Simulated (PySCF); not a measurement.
**C4H7BrSi2 (SMILES Br[SiH]1C=C[SiH2]C=C1): density, localisation and related maps**

The calculation's input:

```
{"job": {"kind": "uv", "xc": "CAM-B3LYP", "basis": "def2-SVPD", "nstates": 8, "ntriplets": 3}, "charge": 0, "multiplicity": 1}
Br     2.977447     1.057065     1.634714
Si     1.552429     0.573988    -0.024343
C      0.034883     1.652217     0.187050
C     -1.202561     1.187710     0.030148
Si    -1.631946    -0.595791    -0.399540
C     -0.143200    -1.683192    -0.011553
C      1.101804    -1.236955     0.137597
H      2.298941     0.877199    -1.245338
H      0.191349     2.693920     0.450503
H     -2.036010     1.869943     0.165296
H     -2.777213    -1.029397     0.409308
H     -1.934551    -0.687591    -1.836037
H     -0.331751    -2.745799     0.104465
H      1.899700    -1.933789     0.375562
```

Command:

```sh
OMP_NUM_THREADS=1 python probes_run.py task.json out
```

Geometry: GFN2-xTB.

The calculation used CAM-B3LYP/def2-SVPD, SCF density, gas phase (PySCF 2.14.0).

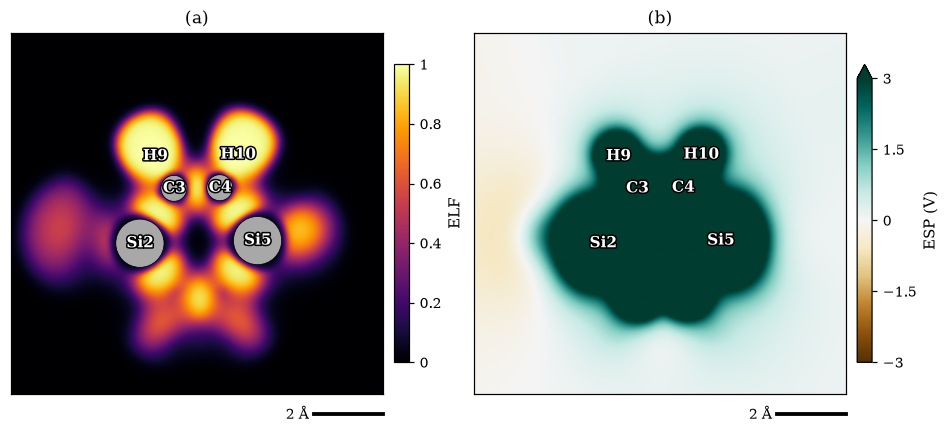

Figure 1. (a) electron localisation function; (b) molecular electrostatic potential on the plane of atoms Si5, C4 and H10. Grey discs cover the atomic cores in the ELF map.

**Describe what can be read from this map.**

Atoms in the plane: Si, C and H.
C–C (1.33 Å): the ELF peaks at about 0.90 between the atoms; a short, multiple covalent bond.
C–Si (1.87 Å): the ELF peaks at about 1 between the atoms (localised, covalent bonding).
C–H (1.09 Å): the ELF climbs to about 1 towards the hydrogen, as it does in any bond to H; an ordinary covalent bond to hydrogen.
In this plane, outside the dense part of the molecule, the potential is most negative (−0.6 V) near Br1, which lies off the plane.

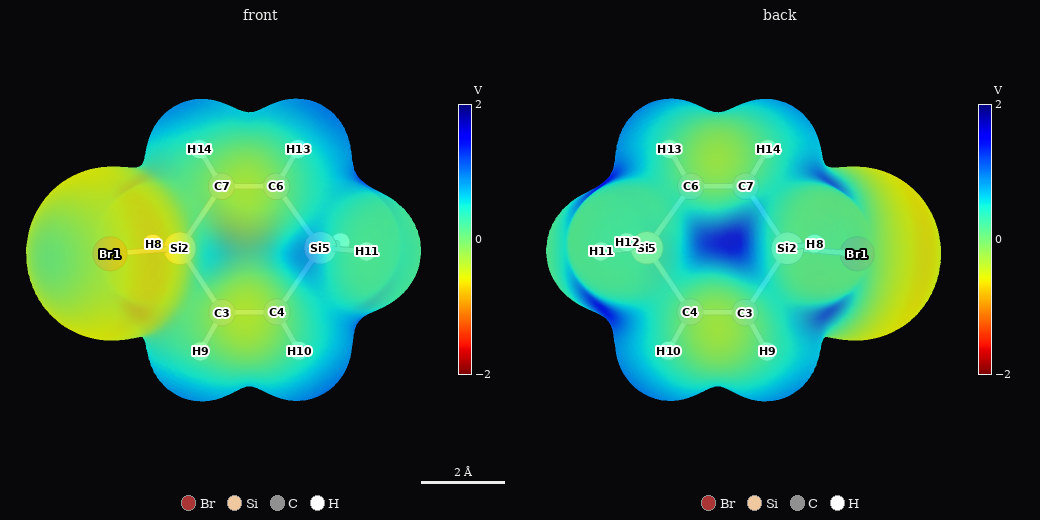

Figure 2. The molecular electrostatic potential painted on the density surface at 0.002 e/bohr³, seen from the front and from behind; the colour scale runs from red (negative) to blue (positive).

**Describe the electrostatic potential map.**

The most negative region (about −0.6 V, or −14 kcal/mol for a unit charge) lies over Br1, the most positive (about +1.5 V, or +35 kcal/mol for a unit charge) over Si2 and Si5.

Timing: the TDDFT CAM-B3LYP/def2-SVPD run behind this (14 atoms in its input) took 78 s on one thread of Arm Neoverse V1, with a peak memory of 0.98 GiB. The host was shared with other jobs.
